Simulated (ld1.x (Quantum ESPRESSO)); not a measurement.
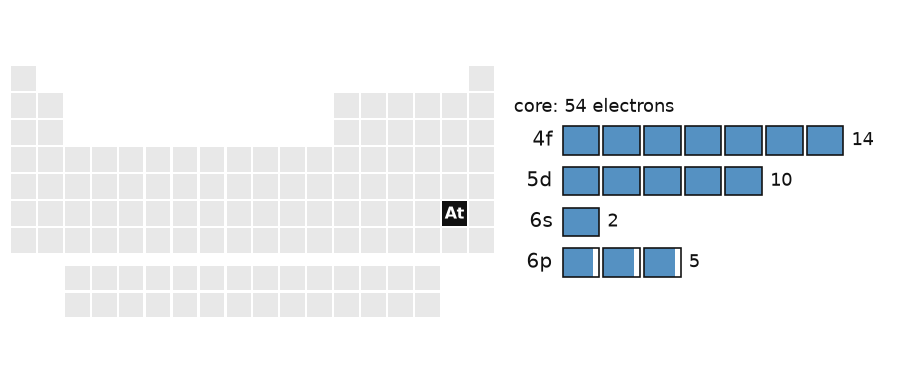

Left, the place of astatine in the periodic table; right, the valence shells of the reference configuration: a box for each of the 2l + 1 orbitals, shaded by the share of the shell that is filled, with the electron count at the right.

**At: pseudopotential generation (part 1 of 2)**

System: astatine (At, Z = 85), core [Xe], reference valence 4f14 5d10 6s2 6p5, valence charge 31.
Method: TM potential, PBE, scalar-relativistic, made with ld1.x (Quantum ESPRESSO) 7.5.

### The input
```
 &input
   title='At', zed=85., rel=1, dft='PBE', iswitch=3,
   config='[Xe] 4f14 5d10 6s2 6p5',
   nld=4, rlderiv=1.80, eminld=-16.0, emaxld=5.0, deld=0.04
 /
 &inputp
   pseudotype=2, tm=.true., lloc=-1, rcloc=0.65,
   nlcc=.true., new_core_ps=.true., rcore=0.66,
   file_pseudopw='At.UPF', file_wfcaegen='ae.wfc', file_wfcncgen='nc.wfc', file_beta='beta', file_chi='chi'
 /
4
6S  1  0   2.00   0.00  1.35  1.35  0.0
6P  2  1   5.00   0.00  1.65  1.65  0.0
5D  3  2  10.00   0.00  1.50  1.50  0.0
4F  4  3  14.00   0.00  0.60  0.60  0.0
 &test
   configts(1)='4f14 5d10 6s2 6p5'
 /
```

### Input of the test run
```
 &input
   title='At', zed=85., rel=1, dft='PBE', iswitch=2,
   config='[Xe] 4f14 5d10 6s2 6p5'
 /
 &test
   file_pseudo='At.UPF', nconf=8,
   configts(1)='4f14 5d10 6s2 6p5',
   configts(2)='4f14 5d10 6s2 6p4',
   configts(3)='4f14 5d10 6s2 6p3',
   configts(4)='4f14 5d10 6s2 6p2',
   configts(5)='4f14 5d10 6s2 6p1',
   configts(6)='4f14 5d10 6s2 6p5.3',
   configts(7)='4f14 5d9 6s2 6p6',
   configts(8)='4f14 5d9 6s2 6p5'
 /
```

Command:
```bash
ld1.x < At.in > At.out
```

### Output
```
     Program LD1 v.7.5
     --------------------------- All-electron run ----------------------------

     At
     scalar relativistic calculation

     atomic number is 85.00
     dft =PBE   lsd =0 sic =0 latt =0  beta=0.20 tr2=1.0E-14
     Exchange-correlation= PBE
                           (   1   4   3   4   0   0   0)
     mesh =1285 r(mesh) = 100.21809 a.u. xmin = -7.00 dx = 0.01250
     1 Ry =  13.60569312 eV, c = 137.03599908

     n l     nl                  e(Ry)          e(Ha)          e(eV)
     1 0     1S 1( 2.00)     -7051.8143     -3525.9072    -95944.8215
     2 0     2S 1( 2.00)     -1278.3993      -639.1996    -17393.5081
     2 1     2P 1( 6.00)     -1086.8586      -543.4293    -14787.4641
     3 0     3S 1( 2.00)      -311.9139      -155.9569     -4243.8047
     3 1     3P 1( 6.00)      -257.5942      -128.7971     -3504.7476
     4 0     4S 1( 2.00)       -73.4660       -36.7330      -999.5559
     4 1     4P 1( 6.00)       -55.6838       -27.8419      -757.6169
     3 2     3D 1(10.00)      -204.8386      -102.4193     -2786.9709
     5 0     5S 1( 2.00)       -13.7093        -6.8546      -186.5245
     5 1     5P 1( 6.00)        -8.5867        -4.2934      -116.8281
     4 2     4D 1(10.00)       -35.9179       -17.9590      -488.6882
     4 3     4F 1(14.00)       -14.2949        -7.1475      -194.4923
     5 2     5D 1(10.00)        -2.9123        -1.4561       -39.6237
     6 0     6S 1( 2.00)        -1.4240        -0.7120       -19.3740
     6 1     6P 1( 5.00)        -0.4900        -0.2450        -6.6669

     final scf error:  7.9E-16 reached in  26 iterations

     Etot =  -45735.860677 Ry,  -22867.930338 Ha, -622268.085087 eV

     Ekin =   52288.473810 Ry,   26144.236905 Ha,  711420.928535 eV
     Encl = -114639.010834 Ry,  -57319.505417 Ha,-1559743.201325 eV
     Eh   =   17436.947746 Ry,    8718.473873 Ha,  237241.760040 eV
     Exc  =    -822.271400 Ry,    -411.135700 Ha,  -11187.572337 eV

     normalization and overlap integrals

     s(1S/1S) =  1.000000  <r> =   0.0153  <r2> =    0.0003  r(max) =   0.0093
     s(2S/2S) =  1.000000  <r> =   0.0643  <r2> =    0.0049  r(max) =   0.0541
     s(2P/2P) =  1.000000  <r> =   0.0588  <r2> =    0.0042  r(max) =   0.0454
     s(3S/3S) =  1.000000  <r> =   0.1659  <r2> =    0.0315  r(max) =   0.1526
     s(3P/3P) =  1.000000  <r> =   0.1685  <r2> =    0.0329  r(max) =   0.1545
     s(4S/4S) =  1.000000  <r> =   0.3632  <r2> =    0.1488  r(max) =   0.3438
     s(4P/4P) =  1.000000  <r> =   0.3884  <r2> =    0.1713  r(max) =   0.3614
     s(3D/3D) =  1.000000  <r> =   0.1528  <r2> =    0.0273  r(max) =   0.1265
     s(5S/5S) =  1.000000  <r> =   0.7885  <r2> =    0.6956  r(max) =   0.7370
     s(5P/5P) =  1.000000  <r> =   0.8950  <r2> =    0.9011  r(max) =   0.8248
     s(4D/4D) =  1.000000  <r> =   0.4064  <r2> =    0.1903  r(max) =   0.3706
     s(4F/4F) =  1.000000  <r> =   0.4177  <r2> =    0.2071  r(max) =   0.3270
     s(5D/5D) =  1.000000  <r> =   1.1226  <r2> =    1.4476  r(max) =   0.9703
     s(6S/6S) =  1.000000  <r> =   1.9533  <r2> =    4.3023  r(max) =   1.7029
     s(6P/6P) =  1.000000  <r> =   2.6349  <r2> =    7.9908  r(max) =   2.1866

     ------------------------ End of All-electron run ------------------------

     --------------------- Generating NC pseudopotential ---------------------

      Generating local potential from pseudized AE potential:
      Matching radius rcloc =   0.6500

      Local pseudo, rcloc= 0.642 Estimated cut-off energy=    59.24 Ry

      Computing core charge for nlcc:

       r > 0.67 : true rho core
      Core charge pseudized with two Bessel functions
      Integrated core pseudo-charge :  20.24

      Wfc   6S  rcut= 1.360  Using Troullier-Martins method

      Wfc   6P  rcut= 1.661  Using Troullier-Martins method

      Wfc   5D  rcut= 1.503  Using Troullier-Martins method

      Wfc   4F  rcut= 0.596  Using Troullier-Martins method

     ------------------- End of pseudopotential generation -------------------

     --------------------------- All-electron run ----------------------------

     At
     scalar relativistic calculation

     atomic number is 85.00
     dft =PBE   lsd =0 sic =0 latt =0  beta=0.20 tr2=1.0E-14
     Exchange-correlation= PBE
                           (   1   4   3   4   0   0   0)
     mesh =1285 r(mesh) = 100.21809 a.u. xmin = -7.00 dx = 0.01250
     1 Ry =  13.60569312 eV, c = 137.03599908

     n l     nl                  e(Ry)          e(Ha)          e(eV)
     1 0     1S 1( 2.00)     -7051.8143     -3525.9072    -95944.8215
     2 0     2S 1( 2.00)     -1278.3993      -639.1996    -17393.5081
     2 1     2P 1( 6.00)     -1086.8586      -543.4293    -14787.4641
     3 0     3S 1( 2.00)      -311.9139      -155.9569     -4243.8047
     3 1     3P 1( 6.00)      -257.5942      -128.7971     -3504.7476
     4 0     4S 1( 2.00)       -73.4660       -36.7330      -999.5559
     4 1     4P 1( 6.00)       -55.6838       -27.8419      -757.6169
     3 2     3D 1(10.00)      -204.8386      -102.4193     -2786.9709
     5 0     5S 1( 2.00)       -13.7093        -6.8546      -186.5245
     5 1     5P 1( 6.00)        -8.5867        -4.2934      -116.8281
     4 2     4D 1(10.00)       -35.9179       -17.9590      -488.6882
     4 3     4F 1(14.00)       -14.2949        -7.1475      -194.4923
     5 2     5D 1(10.00)        -2.9123        -1.4561       -39.6237
     6 0     6S 1( 2.00)        -1.4240        -0.7120       -19.3740
     6 1     6P 1( 5.00)        -0.4900        -0.2450        -6.6669

     final scf error:  7.9E-16 reached in  26 iterations

     Etot =  -45735.860677 Ry,  -22867.930338 Ha, -622268.085087 eV

     Ekin =   52288.473810 Ry,   26144.236905 Ha,  711420.928535 eV
     Encl = -114639.010834 Ry,  -57319.505417 Ha,-1559743.201325 eV
     Eh   =   17436.947746 Ry,    8718.473873 Ha,  237241.760040 eV
     Exc  =    -822.271400 Ry,    -411.135700 Ha,  -11187.572337 eV

     normalization and overlap integrals

     s(1S/1S) =  1.000000  <r> =   0.0153  <r2> =    0.0003  r(max) =   0.0093
     s(2S/2S) =  1.000000  <r> =   0.0643  <r2> =    0.0049  r(max) =   0.0541
     s(2P/2P) =  1.000000  <r> =   0.0588  <r2> =    0.0042  r(max) =   0.0454
     s(3S/3S) =  1.000000  <r> =   0.1659  <r2> =    0.0315  r(max) =   0.1526
     s(3P/3P) =  1.000000  <r> =   0.1685  <r2> =    0.0329  r(max) =   0.1545
     s(4S/4S) =  1.000000  <r> =   0.3632  <r2> =    0.1488  r(max) =   0.3438
     s(4P/4P) =  1.000000  <r> =   0.3884  <r2> =    0.1713  r(max) =   0.3614
     s(3D/3D) =  1.000000  <r> =   0.1528  <r2> =    0.0273  r(max) =   0.1265
     s(5S/5S) =  1.000000  <r> =   0.7885  <r2> =    0.6956  r(max) =   0.7370
     s(5P/5P) =  1.000000  <r> =   0.8950  <r2> =    0.9011  r(max) =   0.8248
     s(4D/4D) =  1.000000  <r> =   0.4064  <r2> =    0.1903  r(max) =   0.3706
     s(4F/4F) =  1.000000  <r> =   0.4177  <r2> =    0.2071  r(max) =   0.3270
     s(5D/5D) =  1.000000  <r> =   1.1226  <r2> =    1.4476  r(max) =   0.9703
     s(6S/6S) =  1.000000  <r> =   1.9533  <r2> =    4.3023  r(max) =   1.7029
     s(6P/6P) =  1.000000  <r> =   2.6349  <r2> =    7.9908  r(max) =   2.1866

     ------------------------ End of All-electron run ------------------------

     Computing logarithmic derivative in   1.80150
     Computing logarithmic derivative in   1.80150
     Computing the partial wave expansion
     R is outside the sphere for l=    0 j= 0.00
     R is outside the sphere for l=    1 j= 0.00
     R is outside the sphere for l=    2 j= 0.00
     R is outside the sphere for l=    3 j= 0.00

     ---------------------- Testing the pseudopotential ----------------------

     At
     scalar relativistic calculation

     atomic number is 85.00   valence charge is 31.00
     dft =PBE   lsd =0 sic =0 latt =0  beta=0.20 tr2=1.0E-14
     mesh =1285 r(mesh) = 100.21809 xmin = -7.00 dx = 0.01250

     n l     nl             e AE (Ry)        e PS (Ry)    De AE-PS (Ry)
     4 3     4F   1(14.00)      -14.29492      -14.29513        0.00021
     3 2     5D   1(10.00)       -2.91229       -2.91230        0.00002
     1 0     6S   1( 2.00)       -1.42396       -1.42394       -0.00002
     2 1     6P   1( 5.00)       -0.49001       -0.48999       -0.00001

     eps = 3.8E-15  iter =  6

     Etot =  -45735.860677 Ry,  -22867.930338 Ha, -622268.085087 eV
     Etotps = -1236.519386 Ry,    -618.259693 Ha,  -16823.703312 eV

     Ekin =    1749.073181 Ry,     874.536590 Ha,   23797.352949 eV
     Encl =   -3223.251847 Ry,   -1611.625923 Ha,  -43854.575485 eV
     Ehrt =     952.055464 Ry,     476.027732 Ha,   12953.374481 eV
     Ecxc =    -170.819500 Ry,     -85.409750 Ha,   -2324.117694 eV
     (Ecc =     -63.006724 Ry,     -31.503362 Ha,    -857.250146 eV)
     Epseu=    -543.576685 Ry,    -271.788342 Ha,   -7395.737563 eV

     ---------------------- End of pseudopotential test ----------------------
```

### Output of the test run (extracts)
```
     ---------------------- Testing the pseudopotential ----------------------

     At
     scalar relativistic calculation

     atomic number is 85.00   valence charge is 31.00
     dft =PBE   lsd =0 sic =0 latt =0  beta=0.20 tr2=1.0E-14
     mesh =1285 r(mesh) = 100.21809 xmin = -7.00 dx = 0.01250

     n l     nl             e AE (Ry)        e PS (Ry)    De AE-PS (Ry)
     4 3     4F   1(14.00)      -14.29492      -14.29513        0.00021
     3 2     5D   1(10.00)       -2.91229       -2.91230        0.00002
     1 0     6S   1( 2.00)       -1.42396       -1.42394       -0.00002
     2 1     6P   1( 5.00)       -0.49001       -0.48999       -0.00001

     eps = 1.4E-15  iter =  8

     Etot =  -45735.860677 Ry,  -22867.930339 Ha, -622268.085088 eV
     Etotps = -1236.519387 Ry,    -618.259693 Ha,  -16823.703314 eV

     Ekin =    1749.073187 Ry,     874.536593 Ha,   23797.353026 eV
     Encl =   -3223.251849 Ry,   -1611.625925 Ha,  -43854.575518 eV
     Ehrt =     952.055465 Ry,     476.027732 Ha,   12953.374491 eV
     Ecxc =    -170.819500 Ry,     -85.409750 Ha,   -2324.117695 eV
     (Ecc =     -63.006724 Ry,     -31.503362 Ha,    -857.250146 eV)
     Epseu=    -543.576689 Ry,    -271.788344 Ha,   -7395.737617 eV

     ---------------------- End of pseudopotential test ----------------------

     ---------------------- Testing the pseudopotential ----------------------

     At
     scalar relativistic calculation

     atomic number is 85.00   valence charge is 31.00
     dft =PBE   lsd =0 sic =0 latt =0  beta=0.20 tr2=1.0E-14
     mesh =1285 r(mesh) = 100.21809 xmin = -7.00 dx = 0.01250

     n l     nl             e AE (Ry)        e PS (Ry)    De AE-PS (Ry)
     4 3     4F   1(14.00)      -14.95863      -14.95596       -0.00267
     3 2     5D   1(10.00)       -3.57084       -3.57105        0.00021
     1 0     6S   1( 2.00)       -2.04817       -2.04852        0.00034
     2 1     6P   1( 4.00)       -1.06332       -1.06352        0.00020

     eps = 5.7E-15  iter = 10

     Etot =  -45735.090097 Ry,  -22867.545049 Ha, -622257.600817 eV
     Etotps = -1235.748334 Ry,    -617.874167 Ha,  -16813.212605 eV
     dEtot_ae =       0.770580 Ry
     dEtot_ps =       0.771053 Ry,   Delta E=      -0.000473 Ry

     Ekin =    1748.794729 Ry,     874.397365 Ha,   23793.564425 eV
     Encl =   -3202.802276 Ry,   -1601.401138 Ha,  -43576.344906 eV
     Ehrt =     932.218937 Ry,     466.109468 Ha,   12683.484777 eV
     Ecxc =    -170.270786 Ry,     -85.135393 Ha,   -2316.652064 eV
     (Ecc =     -63.006724 Ry,     -31.503362 Ha,    -857.250146 eV)
     Epseu=    -543.688937 Ry,    -271.844469 Ha,   -7397.264838 eV

     ---------------------- End of pseudopotential test ----------------------

     ---------------------- Testing the pseudopotential ----------------------

     At
     scalar relativistic calculation

     atomic number is 85.00   valence charge is 31.00
     dft =PBE   lsd =0 sic =0 latt =0  beta=0.20 tr2=1.0E-14
     mesh =1285 r(mesh) = 100.21809 xmin = -7.00 dx = 0.01250

     n l     nl             e AE (Ry)        e PS (Ry)    De AE-PS (Ry)
     4 3     4F   1(14.00)      -15.70901      -15.69917       -0.00984  !
     3 2     5D   1(10.00)       -4.31089       -4.31026       -0.00063
     1 0     6S   1( 2.00)       -2.73701       -2.73768        0.00067
     2 1     6P   1( 3.00)       -1.69580       -1.69614        0.00034

     eps = 8.8E-15  iter = 10

     Etot =  -45733.715500 Ry,  -22866.857750 Ha, -622238.898465 eV
     Etotps = -1234.372757 Ry,    -617.186378 Ha,  -16794.496930 eV
     dEtot_ae =       2.145177 Ry
     dEtot_ps =       2.146630 Ry,   Delta E=      -0.001452 Ry

     Ekin =    1748.408622 Ry,     874.204311 Ha,   23788.311171 eV
     Encl =   -3179.804005 Ry,   -1589.902003 Ha,  -43263.437485 eV
     Ehrt =     910.636788 Ry,     455.318394 Ha,   12389.844685 eV
     Ecxc =    -169.649911 Ry,     -84.824956 Ha,   -2308.204630 eV
     (Ecc =     -63.006724 Ry,     -31.503362 Ha,    -857.250146 eV)
     Epseu=    -543.964251 Ry,    -271.982126 Ha,   -7401.010670 eV

     ---------------------- End of pseudopotential test ----------------------

     ---------------------- Testing the pseudopotential ----------------------

     At
     scalar relativistic calculation

     atomic number is 85.00   valence charge is 31.00
     dft =PBE   lsd =0 sic =0 latt =0  beta=0.20 tr2=1.0E-14
     mesh =1285 r(mesh) = 100.21809 xmin = -7.00 dx = 0.01250

     n l     nl             e AE (Ry)        e PS (Ry)    De AE-PS (Ry)
     4 3     4F   1(14.00)      -16.53087      -16.50809       -0.02278  !
     3 2     5D   1(10.00)       -5.11648       -5.11321       -0.00327
     1 0     6S   1( 2.00)       -3.47531       -3.47600        0.00068
     2 1     6P   1( 2.00)       -2.37418       -2.37426        0.00008

     eps = 9.4E-15  iter = 10

     Etot =  -45731.684975 Ry,  -22865.842487 Ha, -622211.271761 eV
     Etotps = -1232.340934 Ry,    -616.170467 Ha,  -16766.852574 eV
     dEtot_ae =       4.175703 Ry
     dEtot_ps =       4.178452 Ry,   Delta E=      -0.002750 Ry

     Ekin =    1747.933472 Ry,     873.966736 Ha,   23781.846414 eV
     Encl =   -3154.769492 Ry,   -1577.384746 Ha,  -42922.825576 eV
     Ehrt =     887.902102 Ry,     443.951051 Ha,   12080.523522 eV
     Ecxc =    -168.983936 Ry,     -84.491968 Ha,   -2299.143578 eV
     (Ecc =     -63.006724 Ry,     -31.503362 Ha,    -857.250146 eV)
     Epseu=    -544.423080 Ry,    -272.211540 Ha,   -7407.253355 eV

     ---------------------- End of pseudopotential test ----------------------

     ---------------------- Testing the pseudopotential ----------------------

     At
     scalar relativistic calculation

     atomic number is 85.00   valence charge is 31.00
     dft =PBE   lsd =0 sic =0 latt =0  beta=0.20 tr2=1.0E-14
     mesh =1285 r(mesh) = 100.21809 xmin = -7.00 dx = 0.01250

     n l     nl             e AE (Ry)        e PS (Ry)    De AE-PS (Ry)
     4 3     4F   1(14.00)      -17.41501      -17.37215       -0.04287  !
     3 2     5D   1(10.00)       -5.97766       -5.96922       -0.00844  !
     1 0     6S   1( 2.00)       -4.25365       -4.25373        0.00008
     2 1     6P   1( 1.00)       -3.09022       -3.08929       -0.00093

     eps = 3.7E-16  iter =  9

     Etot =  -45728.957083 Ry,  -22864.478542 Ha, -622174.156906 eV
     Etotps = -1229.611975 Ry,    -614.805987 Ha,  -16729.723192 eV
     dEtot_ae =       6.903594 Ry
     dEtot_ps =       6.907412 Ry,   Delta E=      -0.003817 Ry

     Ekin =    1747.380080 Ry,     873.690040 Ha,   23774.317134 eV
     Encl =   -3128.023221 Ry,   -1564.011610 Ha,  -42558.924025 eV
     Ehrt =     864.402491 Ry,     432.201246 Ha,   11760.795031 eV
     Ecxc =    -168.293750 Ry,     -84.146875 Ha,   -2289.753114 eV
     (Ecc =     -63.006724 Ry,     -31.503362 Ha,    -857.250146 eV)
     Epseu=    -545.077575 Ry,    -272.538788 Ha,   -7416.158218 eV

     ---------------------- End of pseudopotential test ----------------------

     ---------------------- Testing the pseudopotential ----------------------

     At
     scalar relativistic calculation

     atomic number is 85.00   valence charge is 31.00
     dft =PBE   lsd =0 sic =0 latt =0  beta=0.20 tr2=1.0E-14
     mesh =1285 r(mesh) = 100.21809 xmin = -7.00 dx = 0.01250

     n l     nl             e AE (Ry)        e PS (Ry)    De AE-PS (Ry)
     4 3     4F   1(14.00)      -14.11652      -14.11699        0.00046
     3 2     5D   1(10.00)       -2.73457       -2.73444       -0.00013
     1 0     6S   1( 2.00)       -1.25310       -1.25300       -0.00010
     2 1     6P   1( 5.30)       -0.33280       -0.33274       -0.00006

     eps = 6.7E-15  iter = 10

     Etot =  -45735.983842 Ry,  -22867.991921 Ha, -622269.760839 eV
     Etotps = -1236.642601 Ry,    -618.321301 Ha,  -16825.379734 eV
     dEtot_ae =      -0.123165 Ry
     dEtot_ps =      -0.123215 Ry,   Delta E=       0.000049 Ry

     Ekin =    1749.131536 Ry,     874.565768 Ha,   23798.146917 eV
     Encl =   -3228.765222 Ry,   -1614.382611 Ha,  -43929.588781 eV
     Ehrt =     957.525168 Ry,     478.762584 Ha,   13027.793592 eV
     Ecxc =    -170.964351 Ry,     -85.482175 Ha,   -2326.088491 eV
     (Ecc =     -63.006724 Ry,     -31.503362 Ha,    -857.250146 eV)
     Epseu=    -543.569732 Ry,    -271.784866 Ha,   -7395.642971 eV

     ---------------------- End of pseudopotential test ----------------------

     ---------------------- Testing the pseudopotential ----------------------

     At
     scalar relativistic calculation

     atomic number is 85.00   valence charge is 31.00
     dft =PBE   lsd =0 sic =0 latt =0  beta=0.20 tr2=1.0E-14
     mesh =1285 r(mesh) = 100.21809 xmin = -7.00 dx = 0.01250

     n l     nl             e AE (Ry)        e PS (Ry)    De AE-PS (Ry)
     4 3     4F   1(14.00)      -14.77789      -14.82855        0.05066  !
     3 2     5D   1( 9.00)       -3.24909       -3.27938        0.03028  !
     1 0     6S   1( 2.00)       -1.56272       -1.56946        0.00674  !
     2 1     6P   1( 6.00)       -0.56167       -0.56173        0.00006

     eps = 2.4E-15  iter = 18

     Etot =  -45733.306844 Ry,  -22866.653422 Ha, -622233.338416 eV
     Etotps = -1233.950076 Ry,    -616.975038 Ha,  -16788.746058 eV
     dEtot_ae =       2.553833 Ry
     dEtot_ps =       2.569311 Ry,   Delta E=      -0.015478 Ry

     Ekin =    1744.667356 Ry,     872.333678 Ha,   23737.408647 eV
     Encl =   -3206.475499 Ry,   -1603.237749 Ha,  -43626.321643 eV
     Ehrt =     940.341124 Ry,     470.170562 Ha,   12793.992766 eV
     Ecxc =    -170.067840 Ry,     -85.033920 Ha,   -2313.890840 eV
     (Ecc =     -63.006724 Ry,     -31.503362 Ha,    -857.250146 eV)
     Epseu=    -542.415217 Ry,    -271.207608 Ha,   -7379.934987 eV

     ---------------------- End of pseudopotential test ----------------------

     ---------------------- Testing the pseudopotential ----------------------

     At
     scalar relativistic calculation

     atomic number is 85.00   valence charge is 31.00
     dft =PBE   lsd =0 sic =0 latt =0  beta=0.20 tr2=1.0E-14
     mesh =1285 r(mesh) = 100.21809 xmin = -7.00 dx = 0.01250

     n l     nl             e AE (Ry)        e PS (Ry)    De AE-PS (Ry)
     4 3     4F   1(14.00)      -15.46288      -15.50799        0.04511  !
     3 2     5D   1( 9.00)       -3.92796       -3.95705        0.02909  !
     1 0     6S   1( 2.00)       -2.20735       -2.21410        0.00675  !
     2 1     6P   1( 5.00)       -1.15828       -1.15772       -0.00056

     eps = 2.4E-15  iter = 18

     Etot =  -45732.452603 Ry,  -22866.226301 Ha, -622221.715877 eV
     Etotps = -1233.095637 Ry,    -616.547818 Ha,  -16777.120826 eV
     dEtot_ae =       3.408074 Ry
     dEtot_ps =       3.423750 Ry,   Delta E=      -0.015675 Ry

     Ekin =    1744.373595 Ry,     872.186797 Ha,   23733.411823 eV
     Encl =   -3185.453137 Ry,   -1592.726569 Ha,  -43340.297844 eV
     Ehrt =     919.983115 Ry,     459.991557 Ha,   12517.007938 eV
     Ecxc =    -169.478812 Ry,     -84.739406 Ha,   -2305.876706 eV
     (Ecc =     -63.006724 Ry,     -31.503362 Ha,    -857.250146 eV)
     Epseu=    -542.520397 Ry,    -271.260199 Ha,   -7381.366038 eV

     ---------------------- End of pseudopotential test ----------------------
```

(Continued in part 2.) Outcome of the run: generated, with a ghost state; 4f isn't converged at 400 Ry in the Bessel test.

The calculation behind this took 1.8 s of wall time on one thread (processor not recorded).
